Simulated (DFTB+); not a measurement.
Energy and gradient calculation, with input and output: C$_{5}$H$_{8}$O

System: C$_{5}$H$_{8}$O (Methyl cyclopropyl ketone), multiplicity 3.
Method: DFTB2, U-SCC (DFTB+ 25.1).

The geometry is that of the parent species in another charge or spin state. The geometry comes from this level: GFN2-xTB.

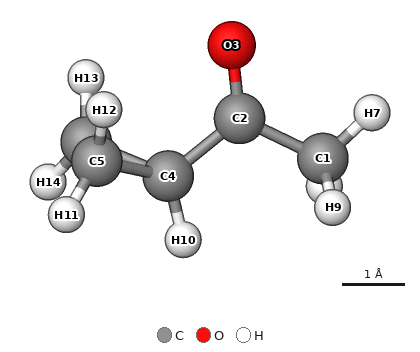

**Figure 1.** The structure as given in the input (ball-and-stick view, seen on its broad side; atoms are numbered from 1 in the order of the input). Bond lengths as drawn: C–C 1.48 to 1.51 Å, C–H 1.08 to 1.09 Å and C–O 1.21 Å.

## The input (dftb_in.hsd)
```
Geometry = xyzFormat {
  <<< "geo.xyz"
}
Hamiltonian = DFTB {
  SCC = Yes
  SlaterKosterFiles = Type2FileNames {
    Prefix = "slakos/"
    Separator = ""
    Suffix = ".spl"
    LowerCaseTypeName = Yes
  }
  MaxAngularMomentum {
    C = "p"
    O = "p"
    H = "s"
  }
  Charge = 0
  SCCTolerance = 1e-08
  MaxSCCIterations = 300
  Filling = Fermi {
    Temperature [K] = 300
  }
  SpinPolarisation = Colinear {
    UnpairedElectrons = 2
  }
  SpinConstants {
    ShellResolvedSpin = No
    C = -0.023
    O = -0.028
    H = -0.072
  }
}
Analysis {
  PrintForces = Yes
}
Options {
  WriteResultsTag = Yes
}
InputVersion = 25.1
```

## File geo.xyz
```
14

C      0.364090    -0.209010     2.115480
C     -0.073930    -0.627950     0.732460
O     -0.487920    -1.735850     0.484910
C      0.050950     0.430490    -0.299610
C      0.462850     0.002110    -1.691540
C     -0.938570     0.418870    -1.443570
H      0.262460    -1.039260     2.809070
H     -0.246340     0.625720     2.454530
H      1.401410     0.118420     2.086370
H      0.401630     1.390380     0.055080
H      1.120420     0.657020    -2.242380
H      0.657340    -1.050720    -1.828900
H     -1.693920    -0.351480    -1.413080
H     -1.280490     1.371240    -1.818840
```

Run on 1 thread of Intel Xeon @ 2.50GHz (Skylake/Cascade Lake), 64 GiB of memory available, shared host.

Launch command:
```bash
dftb+ > dftb.out
```

## Log
```
|  DFTB+ development version (commit: a23bfb2)

Reading input file 'dftb_in.hsd'
Parser version: 14

--------------------------------------------------------------------------------
Reading SK-files:
./slakos/cc.spl
./slakos/co.spl
./slakos/ch.spl
./slakos/oo.spl
./slakos/oh.spl
./slakos/hh.spl
Done.

Processed input in HSD format written to 'dftb_pin.hsd'

Starting initialization...
--------------------------------------------------------------------------------
OpenMP threads:              1
Chosen random seed:          91948467
Current stacksize:           unlimited
Mode:                        Static calculation
Self consistent charges:     Yes
SCC-tolerance:                 0.100000E-07
Max. scc iterations:                    300
Shell resolved Hubbard:      No
Spin polarisation:           Yes
Nr. of up electrons:            18.000000
Nr. of down electrons:          16.000000
Periodic boundaries:         No
Electronic solver:           Relatively robust
Mixer:                       Broyden mixer
Mixing parameter:                  0.200000
Nr. of chrg. vec. in memory:            300
Max. SCC-cycles:                        300
Electronic temperature:              0.950045E-03 H      0.258520E-01 eV
Initial charges:             Set automatically (system chrg:   0.000E+00)
Included shells:             C:  s, p
                             O:  s, p
                             H:  s
Spin coupling constants:     C   1(s)-1(s):  -0.230000E-01
                             C   1(s)-2(p):  -0.230000E-01
                             C   2(p)-1(s):  -0.230000E-01
                             C   2(p)-2(p):  -0.230000E-01
                             O   1(s)-1(s):  -0.280000E-01
                             O   1(s)-2(p):  -0.280000E-01
                             O   2(p)-1(s):  -0.280000E-01
                             O   2(p)-2(p):  -0.280000E-01
                             H   1(s)-1(s):  -0.720000E-01
Extra options:
                             Mulliken analysis
                             Force calculation
Force type                   original

--------------------------------------------------------------------------------

***  Geometry step: 0

 iSCC Total electronic   Diff electronic      SCC error
    1   -0.15051906E+02    0.00000000E+00    0.69340896E+00
    2   -0.15019540E+02   -0.15051906E+02    0.67318632E+00
    3   -0.15065101E+02    0.32366040E-01    0.38375110E+00
    4   -0.15082944E+02   -0.45561013E-01    0.28123381E-01
    5   -0.15083151E+02   -0.17843322E-01    0.69739762E-01
    6   -0.15083546E+02   -0.20706376E-03    0.19110182E-01
    7   -0.15083554E+02   -0.39497325E-03    0.13908039E-01
    8   -0.15083566E+02   -0.72725774E-05    0.62378728E-02
    9   -0.15083569E+02   -0.12368961E-04    0.14397996E-03
   10   -0.15083569E+02   -0.28682279E-05    0.64899208E-03
   11   -0.15083569E+02    0.24774415E-07    0.36725769E-04
   12   -0.15083569E+02   -0.26973797E-07    0.83709200E-05
   13   -0.15083569E+02   -0.44805049E-09    0.12480499E-04
   14   -0.15083569E+02    0.50999205E-11    0.10991068E-04
   15   -0.15083569E+02   -0.46505022E-11    0.55630129E-06
   16   -0.15083569E+02   -0.84874330E-11    0.25149349E-06
   17   -0.15083569E+02   -0.88817842E-14    0.77193666E-07
   18   -0.15083569E+02   -0.10658141E-13    0.41862184E-07
   19   -0.15083569E+02    0.00000000E+00    0.89347132E-08

Total Energy:                      -14.7231838013 H         -400.6382 eV
Extrapolated to 0K:                -14.7231838013 H         -400.6382 eV
Total Mermin free energy:          -14.7231838013 H         -400.6382 eV
Force related energy:              -14.7231838013 H         -400.6382 eV

--------------------------------------------------------------------------------
--------------------------------------------------------------------------------
SCC                                    +       0.04 ( 89.5%)       0.07 ( 93.2%)
--------------------------------------------------------------------------------
Missing                                +       0.01 ( 10.5%)       0.00 (  6.8%)
Total                                  =       0.05 (100.0%)       0.07 (100.0%)
--------------------------------------------------------------------------------
```

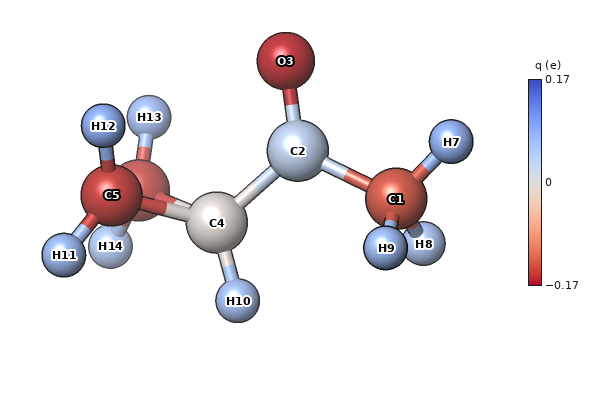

**Figure 2.** Mulliken charges, as the colour of each atom (ball-and-stick view, seen at a tilt; atoms are numbered from 1 in the order of the input). By element: C −0.15 to +0.03, O −0.16 and H +0.06 to +0.08 e.

## Key numbers

```json
{"quantity": "outcome", "value": "converged"}
{"quantity": "total energy", "value": "−14.723184 hartree"}
{"quantity": "basis functions", "value": "32"}
{"quantity": "largest force", "value": "9.021 eV/Å"}
{"quantity": "dipole moment", "value": "1.58 D"}
{"quantity": "peak memory", "value": "0.068 GiB"}
```

Timing: the DFTB+ run behind this (14 atoms in its input) took 0.2 s of wall time on one thread of Intel Xeon Platinum 8259CL (Skylake/Cascade Lake). The machine was shared, so the time is rough.
